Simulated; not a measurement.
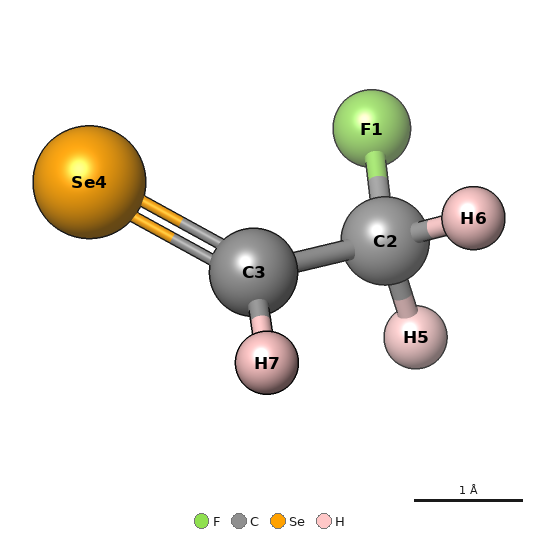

Orthographic view. Distant atoms are faded towards the background colour. The geometry was computed by an optimisation with PBE0-D4/def2-TZVP.

Write a MOL file (V2000) with the atoms in numerical order, bonds sorted by atom number with the orders drawn, and coordinates in the frame of the picture: x right, y up, z towards the viewer, origin at the mean position.

```
C2H3FSe
                    3D

  7  6  0  0  0  0  0  0  0  0999 V2000
    0.4600    1.1200   -1.1800 F   0  0  0  0  0  0  0  0  0  0  0  0
    0.5900    0.0700   -0.3100 C   0  0  0  0  0  0  0  0  0  0  0  0
   -0.6400   -0.2200    0.4600 C   0  0  0  0  0  0  0  0  0  0  0  0
   -2.1700    0.6200    0.3800 Se  0  0  0  0  0  2  0  0  0  0  0  0
    0.8700   -0.8200   -0.8800 H   0  0  0  0  0  0  0  0  0  0  0  0
    1.4100    0.2900    0.3900 H   0  0  0  0  0  0  0  0  0  0  0  0
   -0.5200   -1.0600    1.1500 H   0  0  0  0  0  0  0  0  0  0  0  0
  1  2  1  0
  2  3  1  0
  2  5  1  0
  2  6  1  0
  3  4  2  0
  3  7  1  0
M  END
```

A run of the PBE0-D4/def2-TZVP relaxation behind this (7 atoms in its input) took 22 s (wall time) on 2 threads of Arm Neoverse V1. Launch command: `dft run in.yaml --threads 2 --pin off --events-out ev --progress --plain --max-ram 4352MiB`. The host was shared with other jobs. The program was a development build.
